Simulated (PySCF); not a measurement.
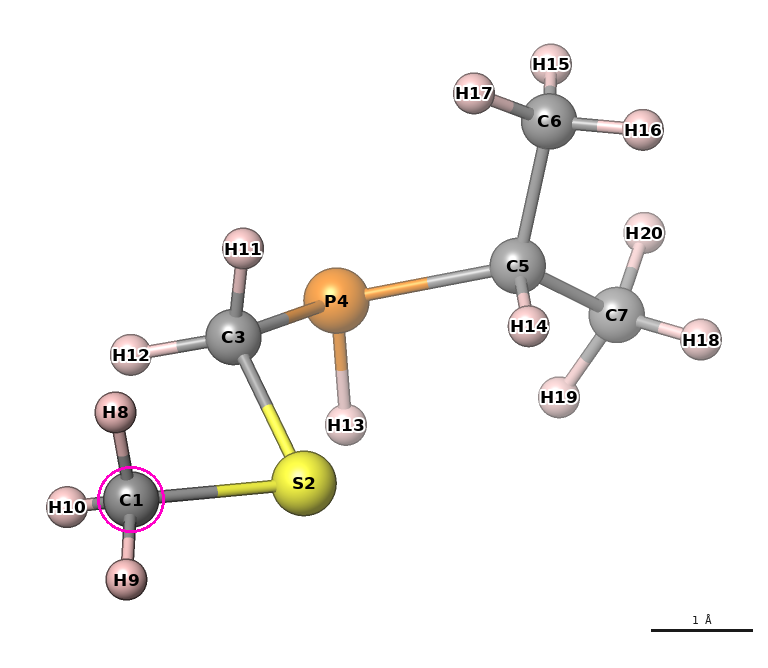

Orthographic view. Atoms fade into the background with distance from the viewer. Geometry: a frame of a GFN2-xTB molecular-dynamics simulation, not a minimum.

Name the neighbours of the circled atom.

Answer. The circled atom is C1; it is bonded to S2, H8, H9, H10.

Of C6 and H15, which is nearer the viewer?

Answer. C6; the bond to H15 points away from the viewer, so it looks shorter than its 1.02 Å.

Which two atoms are farthest apart in space?

Answer. H9 and H20, 8.24 Å.

What is the shortest path along bonds from the circled atom to H18?

Answer. C1–S2–C3–P4–C5–C7–H18, 6 bonds; through space the two are 6.77 Å apart.

Timing: the PBE0/pcSseg-1 NMR shielding run behind this (20 atoms in its input) needed 86 s on one thread (processor not recorded).
